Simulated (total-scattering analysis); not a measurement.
# Amorphous C: a peak for each shell of neighbours

Amorphous C at 300 K, in a periodic box of 600 atoms; classical molecular dynamics, second-generation REBO (Brenner et al., J. Phys.: Condens. Matter 14, 783 (2002)). The density is 1.99 g/cm³, the mean pressure −7.4 GPa at fixed volume. All curves are averages over 3.1 ps. How it was made: 600 atoms placed at random at 1.99 g/cm³, melted at 6000 K for 4 ps, cooled at 400 K/ps. So fast a quench leaves no time for crystals.

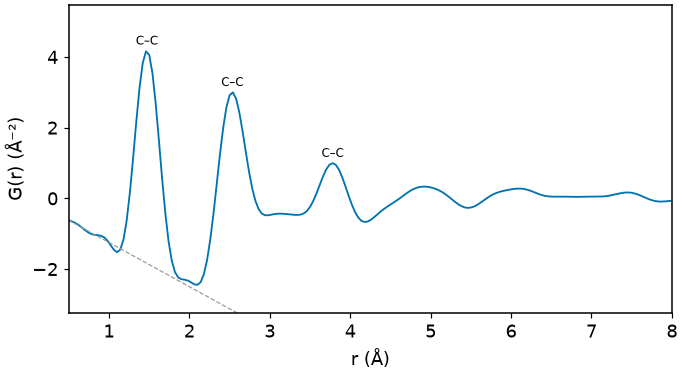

The first peak marks the nearest neighbours, whose g(r) is highest at 1.45 Å; up to the first minimum of g(r), at 1.86 Å, there are 3.1 of them. Further peaks are lower, because the order fades with distance. At small r no two atoms meet, and G(r) follows −4πρ₀r (dashed) with ρ₀ = 0.0995 atoms per Å³. Measured curves are checked by that slope. The curve includes the broadening of a measurement up to Q = 18 Å⁻¹ with a Lorch window.

Unless a measurement is named, the values are calculated.

Measured cost: 1.9 min on 1 thread of Arm Neoverse V2, shared host (LAMMPS, dynamics of 67564 steps in all, C, 600 atoms).
